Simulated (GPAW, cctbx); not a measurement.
# How far are the atoms of Sn4Te3Se from free atoms?

Question: by how much does bonding change the structure factors of Sn4Te3Se?

The cell is our own: ordered rocksalt alloy in the eight-atom cube, 1 of 4 Te sites given to Se. All numbers below are calculated.

**1. Relax the structure**

The density hangs on the geometry, so cell and atoms are relaxed first, with the symmetry held. The cutoff is set higher than for the density because stress converges slowly with plane waves.

Settings: GPAW 26.7.0, PBE, 650 eV, 3×3×3 k-points, Fermi–Dirac width 0.02 eV, BFGS to 0.02 eV/Å.

```text
cell
1.0
     6.325000000    0.000000000    0.000000000
     0.000000000    6.325000000    0.000000000
     0.000000000    0.000000000    6.325000000
Se Sn Te
1 4 3
Direct
0.000000000 0.000000000 0.000000000
0.500000000 0.000000000 0.000000000
0.500000000 0.500000000 0.500000000
0.000000000 0.000000000 0.500000000
0.000000000 0.500000000 0.000000000
0.000000000 0.500000000 0.500000000
0.500000000 0.000000000 0.500000000
0.500000000 0.500000000 0.000000000
```

```console
$ OMP_NUM_THREADS=1 mpirun -n 4 gpaw python run.py > gpaw.log
```

```text
BFGS:    0      -32.082864        0.002634
cell  6.3250 6.3250 6.3250  90.00 90.00 90.00
volume 253.036 A^3, largest force 0.000 eV/A, largest stress 0.01 GPa
```

The starting cell already met the threshold. After 0 steps the volume has changed by 0.0 % and the energy by 0.000 eV; the largest stress left is 0.01 GPa. It took 35 s on 4 cores of Arm Neoverse N1 (shared host), peak memory 1.2 GiB.

Relaxed structure: Pm-3m (no. 221), a = 6.3250 Å, b = 6.3250 Å, c = 6.3250 Å, α = 90.00°, β = 90.00°, γ = 90.00°.

| atom | mult. | x | y | z |
| --- | --- | --- | --- | --- |
| Te1 | 3 | 0 | 1/2 | 1/2 |
| Sn1 | 3 | 1/2 | 0 | 0 |
| Sn2 | 1 | 1/2 | 1/2 | 1/2 |
| Se1 | 1 | 0 | 0 | 0 |

**2. The all-electron density**

X-rays see the whole electron density, so the PAW density is rebuilt with its core regions. Subtracting spherical free atoms from the same code cancels the cores and leaves the deformation density Δρ, the part due to bonding.

Settings: PBE, 600 eV, 4×4×4 k-points, Fermi–Dirac width 0.02 eV; primitive cell of 8 atoms.

```console
$ OMP_NUM_THREADS=1 mpirun -n 4 gpaw python run.py > gpaw.log
```

```text
|iter:   1|       0s |  -32.029155 | +0.01 |       |
|iter:   2|       7s |  -31.962503 | -1.84 | -1.39 |
|iter:   3|      16s |  -31.692795 | -1.99 | -1.44 |
...
|iter:   7|      42s |  -31.701757c| -6.01 | -3.34 |
|iter:   8|      47s |  -31.701755c| -6.89 | -3.99 |
|iter:   9|      53s |  -31.701758c| -7.83c| -4.57c|
```

```text
grid (72, 72, 72)  electrons 390.000  moved by bonding 1.200 e
deformation density beyond 0.5 A of the nuclei: max 0.039, min -0.030 e/A^3
atom        x       y       z   Voronoi charge  moment
Te1    0.0000  0.5000  0.5000     -0.160       0.00
Te2    0.5000  0.0000  0.5000     -0.160       0.00
Te3    0.5000  0.5000  0.0000     -0.160       0.00
Sn4    0.5000  0.0000  0.0000      0.204       0.00
Sn5    0.5000  0.5000  0.5000      0.153       0.00
Sn6    0.0000  0.0000  0.5000      0.204       0.00
Sn7    0.0000  0.5000  0.0000      0.204       0.00
Se8    0.0000  0.0000  0.0000     -0.285       0.00
mean inner potential of superposed free atoms 15.820 V
total magnetic moment 0.000 muB
```

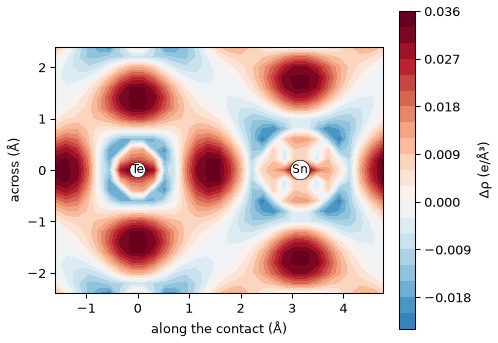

Deformation density in a plane through the shortest contact of the Te atom at the origin; red gains electrons, blue loses them.

Se gains most (-0.28 e) and Sn loses most (+0.19 e), in averages over each element's sites, as electronegativity suggests. Such charges fall far short of formal ones, since overlapping free atoms already put density on their neighbours. Along the shortest contact from the Te atom at the map's origin, Te–Sn at 3.16 Å, Δρ is +0.04 e/Å³ at the midpoint and highest, +0.04, 1.40 Å from Te (points within 0.5 Å of a nucleus left out): little piles up between the atoms. At the midpoints of other shortest contacts it is +0.03 (Sn–Se, 3.16 Å) e/Å³. Point values carry grid noise of about 0.01 e/Å³. The run needed 9 iterations, 79 s.

**3. Structure factors**

The Fourier components of Δρ, added to those of the free atoms, give the static X-ray structure factors; the Mott–Bethe relation turns them into the Fourier components V of the potential that fast electrons feel.

```text
static structure factors of the conventional cell: F in electrons, V (Mott-Bethe) in volts
   h  k  l      d  |F| table  |F| free   |F| DFT   change   |V| free  |V| DFT  change %
   0  1  0  6.3250    17.130    17.153    17.114   -0.039     0.614    0.642      4.6
   0  1  1  4.4725    16.472    16.498    16.424   -0.074     0.544    0.571      5.0
   1  1  1  3.6517     9.491     9.469     8.983   -0.486     0.128    0.246     91.6
   0  2  0  3.1625   332.980   333.137   333.357    0.221    10.302   10.262     -0.4
   0  2  1  2.8286    15.133    15.142    15.102   -0.040     0.414    0.420      1.4
   1  2  1  2.5822    14.796    14.804    14.751   -0.053     0.386    0.392      1.7
   0  2  2  2.2362   302.379   302.426   302.137   -0.288     7.933    7.959      0.3
   1  2  2  2.1083    13.946    13.965    13.927   -0.038     0.325    0.328      0.9
   0  3  0  2.1083    13.946    13.965    14.029    0.064     0.325    0.320     -1.6
   0  3  1  2.0001    13.701    13.725    13.785    0.060     0.310    0.305     -1.4
   1  3  1  1.9071     8.479     8.378     8.660    0.283     0.107    0.088    -17.4
   2  2  2  1.8259   281.086   281.025   280.644   -0.381     6.581    6.604      0.3
   0  3  2  1.7542    13.050    13.083    13.109    0.026     0.274    0.273     -0.5
   1  3  2  1.6904    12.855    12.890    12.911    0.022     0.265    0.263     -0.4
```

The largest X-ray change is -0.49 e on 111, 5.1 % of |F|. For electrons V goes as (Z − F)/g², so a change of F counts against Z − F, which is small at low angle and wherever the atoms' terms cancel: |V| of 111 moves by +91.6 % (0.13 to 0.25 V) against -5.1 % in |F|. The last three rows still change by up to 0.38 e; the table stops while the angles are still low. The tabulated Hartree–Fock atoms differ from the free DFT atoms by up to 0.16 e, so the choice of reference atom matters too.

**4. Answer**

Bonding moves 1.20 e in the primitive cell of Sn4Te3Se and changes the structure factors of the conventional cell in the table above by at most 0.49 e (111, 5.1 %). The shortest bond, Te–Sn, has Δρ = +0.04 e/Å³ at its midpoint. Limits: static density, frozen cores, no spin–orbit coupling.

[Outputs are excerpts: Python notices, other lines and further rows are left out; steps that failed or that the build refused (PBEsol, TPSS) are not shown.]

[Logs are printed without paths, hosts, clocks, repeated set-up lines and the standing remarks that a program may print on its own settings, such as how far it seeks lower states.]
